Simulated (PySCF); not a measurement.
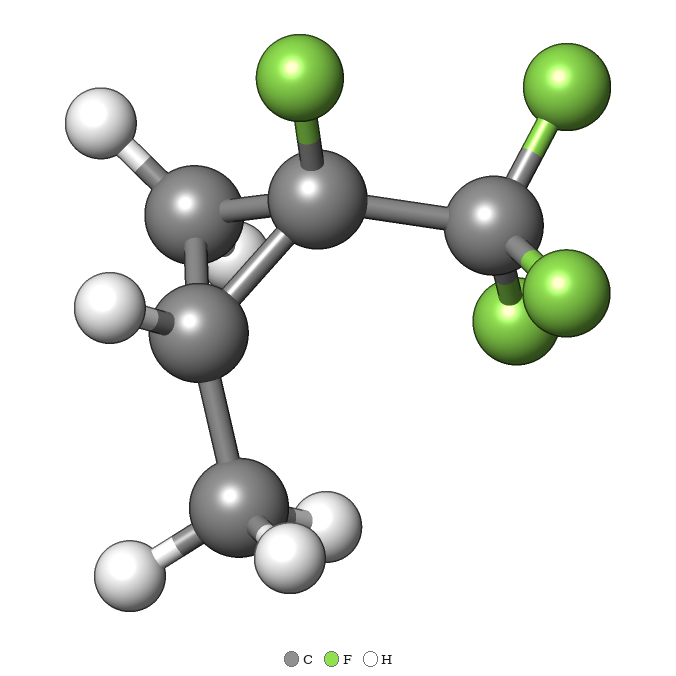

Figure drawn from computed geometries.

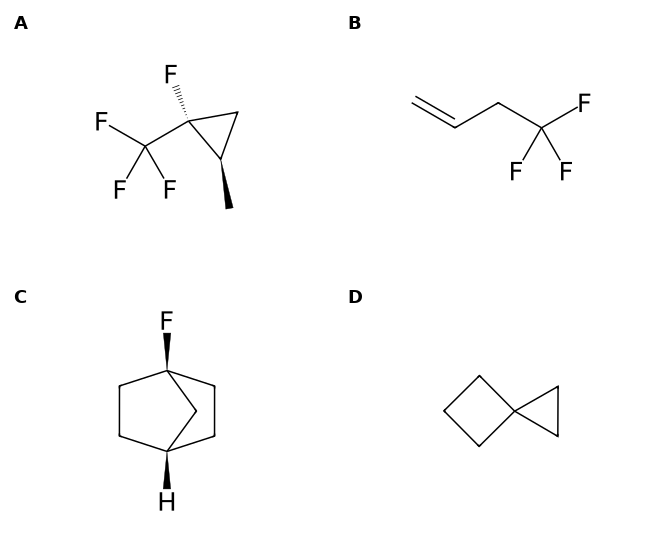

> Which structural formula matches the 3D model?

A, `C[C@@H]1C[C@]1(F)C(F)(F)F`.

Run times: 4 timed runs behind this (inputs of 12 to 19 atoms) took 35 to 80 s of wall time each, on one thread of Arm Neoverse V1 or Arm Neoverse V2. The hosts were shared with other jobs, which can slow a run.
